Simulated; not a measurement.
Geometry relaxation of C₂H₅Al

C₂H₅Al, SMILES C=[CH][AlH2], computed with r2SCAN/def2-SVP, RKS.

The geometry comes from this level: PBE0-D4/def2-TZVP. Figures and captions count atoms from 1; the log counts them from 0 in places.

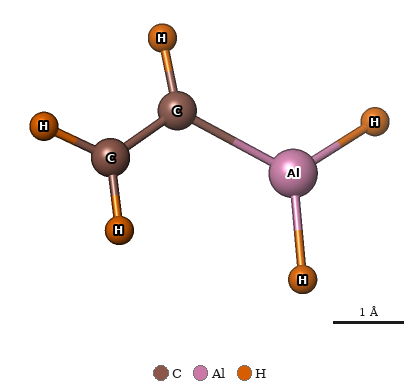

**Figure 1.** The input geometry (ball-and-stick view, seen at a tilt). Sticks mark near contacts. Bond lengths as drawn: Al–C 1.94 Å, Al–H 1.59 Å, C–C 1.34 Å and C–H 1.09 Å.

### The input
```yaml
crystal:
  periodic: [false, false, false]
  atoms:
    - symbol: C
      position_ang: [-1.029900, 0.829200, -0.357000]
    - symbol: C
      position_ang: [0.199000, 0.651000, 0.138100]
    - symbol: Al
      position_ang: [0.930800, -1.139300, 0.262000]
    - symbol: H
      position_ang: [-1.636900, -0.008600, -0.695500]
    - symbol: H
      position_ang: [-1.495000, 1.809300, -0.451900]
    - symbol: H
      position_ang: [0.735600, 1.546100, 0.452700]
    - symbol: H
      position_ang: [2.384000, -1.417900, 0.837700]
    - symbol: H
      position_ang: [0.004400, -2.327000, -0.241900]
basis:
  gaussian: {orbitals: def2-SVP}
total_charge: 0
hamiltonian: {xc: r2scan}
relax: {}
```

Launched with:
```bash
dft run in.yaml --threads 1 --pin off --max-ram 3480MiB --events-out events.jsonl --progress --plain --runs-dir runs
```

### What the program printed
```
The last accepted step is kept in runs//last_step.txt (removed where the run ends without a failure and the disk answers)
Functional definition: r2SCAN
  name "r2SCAN"
  parameter k0 = 0.174
  parameter k1 = 0.065
  parameter a1 = 4.9479
  exchange = r2scan_x(k0 = k0, k1 = k1, a1 = a1)
  correlation = r2scan_c
799 factors; their error is unknown
mean field evaluation 1: about -8739.3711 eV, gradient 4.6e1 eV
mean field evaluation 2: about -8727.3232 eV, gradient 7.5e1 eV
mean field evaluation 4: about -8745.0476 eV, gradient 9.6e0 eV
mean field evaluation 8: about -8745.3022 eV, gradient 1.4e-1 eV
mean field evaluation 16: about -8745.2623 eV, gradient 3.9e-5 eV
mean field -8745.26226717 eV, -321.3824605669 hartree, gradient 3.9e-5 eV, S^2 0.000000; 0 other end points of the search recorded, 0 dependent functions left out
the calculation of the forces begins
reference -8745.26227829 eV, -321.3824609756 hartree; 15, 15 occupied and 56, 56 virtual orbitals, 799 factors
relax step   1: F+E_penalty+E_count = -8745.26226717 eV  Δ(F+E_penalty+E_count) = +0.000e0 eV  max|allowed force component| = 4.568e-1 eV/Å  Δτ_max = 0.0000 Å  (26 SCF iters, accepted)
these checks for a lower state are left out or cut short: starts, cluster_reference, orbital_swaps, neighbouring_geometries, increment
799 factors; their error is unknown
mean field -8745.27331171 eV, -321.3828664462 hartree, gradient 9.4e-6 eV, S^2 0.000000; 0 other end points of the search recorded, 0 dependent functions left out
the calculation of the forces begins
reference -8745.27332285 eV, -321.3828668556 hartree; 15, 15 occupied and 56, 56 virtual orbitals, 799 factors
relax step   2: F+E_penalty+E_count = -8745.27331171 eV  Δ(F+E_penalty+E_count) = -1.104e-2 eV  max|allowed force component| = 9.918e-2 eV/Å  Δτ_max = 0.0170 Å  (29 SCF iters, accepted)
these checks for a lower state are left out or cut short: starts, cluster_reference, orbital_swaps, neighbouring_geometries, increment
799 factors; their error is unknown
mean field -8745.27404754 eV, -321.3828934875 hartree, gradient 6.6e-6 eV, S^2 0.000000; 0 other end points of the search recorded, 0 dependent functions left out
the calculation of the forces begins
reference -8745.27405869 eV, -321.3828938972 hartree; 15, 15 occupied and 56, 56 virtual orbitals, 799 factors
relax step   3: F+E_penalty+E_count = -8745.27404754 eV  Δ(F+E_penalty+E_count) = -7.358e-4 eV  max|allowed force component| = 1.296e-2 eV/Å  Δτ_max = 0.0080 Å  (30 SCF iters, accepted)
these checks for a lower state are left out or cut short: starts, cluster_reference, orbital_swaps, neighbouring_geometries, increment
799 factors; their error is unknown
mean field evaluation 32: about -8745.3125 eV, gradient 2.3e-1 eV
mean field -8745.27407046 eV, -321.3828943298 hartree, gradient 9.4e-6 eV, S^2 0.000000; 0 other end points of the search recorded, 0 dependent functions left out
the calculation of the forces begins
reference -8745.27408161 eV, -321.3828947396 hartree; 15, 15 occupied and 56, 56 virtual orbitals, 799 factors
relax step   4: F+E_penalty+E_count = -8745.27407046 eV  Δ(F+E_penalty+E_count) = -2.292e-5 eV  max|allowed force component| = 1.573e-2 eV/Å  Δτ_max = 0.0042 Å  (22 SCF iters, accepted)
these checks for a lower state are left out or cut short: starts, cluster_reference, orbital_swaps, neighbouring_geometries, increment
799 factors; their error is unknown
mean field -8745.27396257 eV, -321.3828903647 hartree, gradient 7.3e-6 eV, S^2 0.000000; 0 other end points of the search recorded, 0 dependent functions left out
the calculation of the forces begins
reference -8745.27397372 eV, -321.3828907746 hartree; 15, 15 occupied and 56, 56 virtual orbitals, 799 factors
relax step   5: F+E_penalty+E_count = -8745.27396257 eV  Δ(F+E_penalty+E_count) = +1.079e-4 eV  max|allowed force component| = 3.829e-2 eV/Å  Δτ_max = 0.0051 Å  (30 SCF iters, rejected (line search))
these checks for a lower state are left out or cut short: starts, cluster_reference, orbital_swaps, neighbouring_geometries, increment
799 factors; their error is unknown
mean field -8745.27410852 eV, -321.3828957284 hartree, gradient 7.3e-6 eV, S^2 0.000000; 0 other end points of the search recorded, 0 dependent functions left out
the calculation of the forces begins
reference -8745.27411967 eV, -321.3828961383 hartree; 15, 15 occupied and 56, 56 virtual orbitals, 799 factors
relax step   6: F+E_penalty+E_count = -8745.27410852 eV  Δ(F+E_penalty+E_count) = -3.806e-5 eV  max|allowed force component| = 7.247e-3 eV/Å  Δτ_max = 0.0025 Å  (22 SCF iters, accepted)
799 factors; their error is unknown
mean field evaluation 64: about -8745.2741 eV, gradient 8.1e-4 eV
```

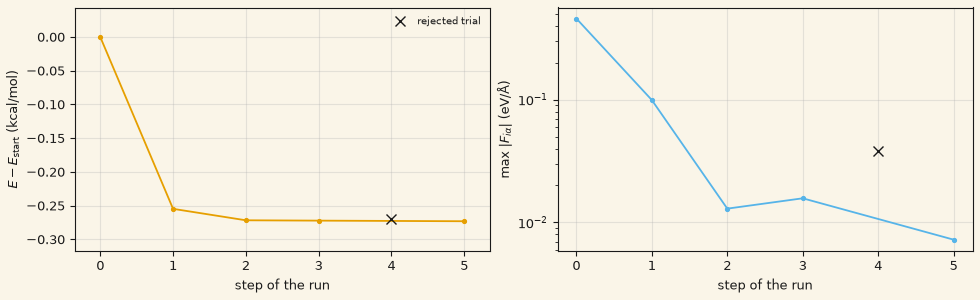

**Figure 2.** Progress of the relaxation, step by step (the first geometry is step 0 here and step 1 in the log).

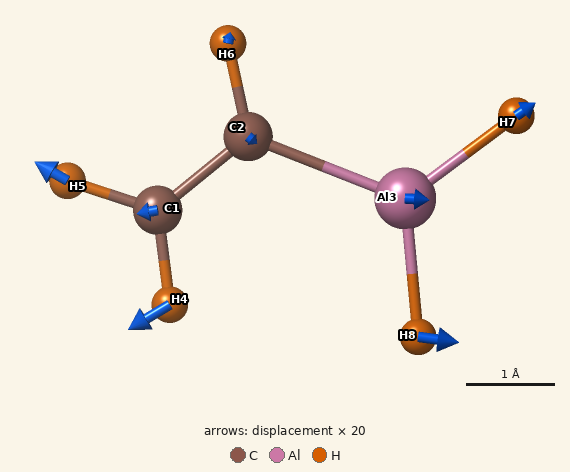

**Figure 3.** The starting structure with the displacements as blue arrows, magnified 20 times (ball-and-stick view, seen on its broad side). The two geometries are laid on each other by the best rigid fit. The atom that moves furthest after the best rigid fit is H4 (0.028 Å). By element the largest moves are H 0.028 Å, Al 0.014 Å, C 0.012 Å. Among the contacts that change: C1–C2 1.337 → 1.349 Å, C1–H4 1.089 → 1.099 Å, C2–Al3 1.938 → 1.945 Å. The energy falls by 0.27 kcal/mol in 5 geometry steps. The largest force component goes from 0.46 to 0.0072 eV/Å. The line search rejected the trial step at point 4 (counted from 0) and went back. (Atoms are counted from 1 in the order of the input.)

```
mean field -8745.27410852 eV, -321.3828957284 hartree, gradient 7.7e-6 eV, S^2 0.000000; 1 other end points of the search recorded, 0 dependent functions left out
the calculation of the forces begins
reference -8745.27411967 eV, -321.3828961383 hartree; 15, 15 occupied and 56, 56 virtual orbitals, 799 factors
Total energy: -8745.27411967 eV, -321.3828961383 hartree
Atom 0 at    -1.039467     0.836581    -0.360021 Å, force    -0.002368     0.002516    -0.001789 eV/Å
Atom 1 at     0.199893     0.644460     0.137512 Å, force    -0.007247     0.003209    -0.000835 eV/Å
Atom 2 at     0.939446    -1.150201     0.264579 Å, force     0.001509    -0.001619     0.000551 eV/Å
Atom 3 at    -1.662473    -0.001114    -0.704272 Å, force     0.002422    -0.000117     0.000525 eV/Å
Atom 4 at    -1.500460     1.830676    -0.452369 Å, force     0.002774    -0.001272     0.002053 eV/Å
Atom 5 at     0.740860     1.549651     0.454787 Å, force     0.002057    -0.002227    -0.000802 eV/Å
Atom 6 at     2.396002    -1.420992     0.843184 Å, force     0.000005     0.000389     0.000153 eV/Å
Atom 7 at     0.018198    -2.346261    -0.239199 Å, force     0.000849    -0.000879     0.000144 eV/Å
Dipole moment:    -0.101884     0.165529    -0.025735 e Å
```

### Trajectory as extended XYZ (Å, eV, eV/Å), 6 frames, from step=1 to step=6
```
8
Properties=species:S:1:pos:R:3:forces:R:3 step=1 energy=-8745.26227
C    -1.0299    0.8292   -0.3570   -0.2998   0.0743  -0.1179
C     0.1990    0.6510    0.1381    0.4568  -0.3349   0.1562
Al    0.9308   -1.1393    0.2620    0.0590  -0.0701   0.0185
H    -1.6369   -0.0086   -0.6955   -0.2316  -0.2761  -0.1239
H    -1.4950    1.8093   -0.4519   -0.1730   0.3362  -0.0384
H     0.7356    1.5461    0.4527    0.1746   0.3200   0.1056
H     2.3840   -1.4179    0.8377    0.0395  -0.0135   0.0149
H     0.0044   -2.3270   -0.2419   -0.0256  -0.0360  -0.0150
8
Properties=species:S:1:pos:R:3:forces:R:3 step=2 energy=-8745.27331
C    -1.0369    0.8333   -0.3596   -0.0282   0.0263  -0.0074
C     0.2008    0.6490    0.1386    0.0713  -0.0992   0.0210
Al    0.9379   -1.1444    0.2646    0.0141  -0.0392   0.0018
H    -1.6529   -0.0072   -0.7011   -0.0537  -0.0684  -0.0307
H    -1.5024    1.8220   -0.4542   -0.0388   0.0841  -0.0076
H     0.7412    1.5507    0.4555    0.0341   0.0977   0.0225
H     2.3933   -1.4257    0.8410    0.0024   0.0057   0.0019
H     0.0109   -2.3350   -0.2406   -0.0013  -0.0071  -0.0014
8
Properties=species:S:1:pos:R:3:forces:R:3 step=3 energy=-8745.27405
C    -1.0389    0.8351   -0.3590    0.0043   0.0115  -0.0078
C     0.2009    0.6469    0.1390   -0.0004  -0.0130  -0.0062
Al    0.9388   -1.1486    0.2647    0.0040  -0.0028   0.0012
H    -1.6579   -0.0051   -0.7044   -0.0031   0.0022   0.0069
H    -1.5027    1.8278   -0.4530    0.0016  -0.0018   0.0017
H     0.7423    1.5523    0.4546   -0.0074   0.0019   0.0034
H     2.3951   -1.4235    0.8424   -0.0016   0.0011  -0.0004
H     0.0144   -2.3422   -0.2401    0.0027   0.0009   0.0012
8
Properties=species:S:1:pos:R:3:forces:R:3 step=4 energy=-8745.27407
C    -1.0390    0.8358   -0.3592   -0.0039   0.0136  -0.0095
C     0.2005    0.6456    0.1386   -0.0095   0.0059  -0.0074
Al    0.9387   -1.1489    0.2646    0.0094  -0.0157   0.0022
H    -1.6604   -0.0024   -0.7049    0.0000  -0.0055   0.0062
H    -1.5015    1.8291   -0.4525    0.0050  -0.0009   0.0032
H     0.7414    1.5513    0.4543   -0.0014  -0.0024   0.0045
H     2.3950   -1.4226    0.8424    0.0015   0.0025   0.0010
H     0.0173   -2.3450   -0.2392   -0.0010   0.0024  -0.0002
8
Properties=species:S:1:pos:R:3:forces:R:3 step=5 energy=-8745.27396 accepted=F
C    -1.0382    0.8368   -0.3632   -0.0170  -0.0028   0.0383
C     0.2006    0.6444    0.1361   -0.0137   0.0072   0.0020
Al    0.9399   -1.1505    0.2640   -0.0010   0.0033   0.0016
H    -1.6639   -0.0016   -0.7013    0.0160   0.0079  -0.0194
H    -1.5004    1.8308   -0.4525    0.0090  -0.0064  -0.0058
H     0.7402    1.5495    0.4570    0.0046  -0.0065  -0.0161
H     2.3962   -1.4205    0.8437   -0.0010  -0.0013  -0.0008
H     0.0177   -2.3461   -0.2396    0.0031  -0.0013   0.0003
8
Properties=species:S:1:pos:R:3:forces:R:3 step=6 energy=-8745.27411
C    -1.0395    0.8366   -0.3600   -0.0024   0.0025  -0.0018
C     0.1999    0.6445    0.1375   -0.0072   0.0032  -0.0008
Al    0.9394   -1.1502    0.2646    0.0015  -0.0016   0.0006
H    -1.6625   -0.0011   -0.7043    0.0024  -0.0001   0.0005
H    -1.5005    1.8307   -0.4524    0.0028  -0.0013   0.0021
H     0.7409    1.5497    0.4548    0.0021  -0.0022  -0.0008
H     2.3960   -1.4210    0.8432    0.0000   0.0004   0.0002
H     0.0182   -2.3463   -0.2392    0.0008  -0.0009   0.0001
```

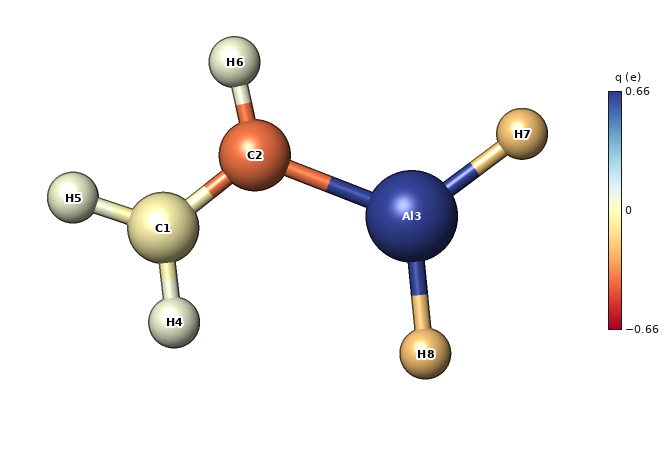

**Figure 4.** Mulliken charges, as the colour of each atom (ball-and-stick view, seen on its broad side; atoms are numbered from 1 in the order of the input). By element: C −0.37 to −0.04, Al +0.63 and H −0.19 to +0.06 e.

### Key numbers

```csv
quantity,value
outcome,converged
total energy,−321.382896 hartree
basis functions,71
largest force,0.008 eV/Å
SCF solution under orbital rotations,stable
dipole moment,0.94 D
hardware,"1 thread of Arm Neoverse V1, 24 GiB of memory available, shared host"
wall time,21 s
peak memory,0.12 GiB
```
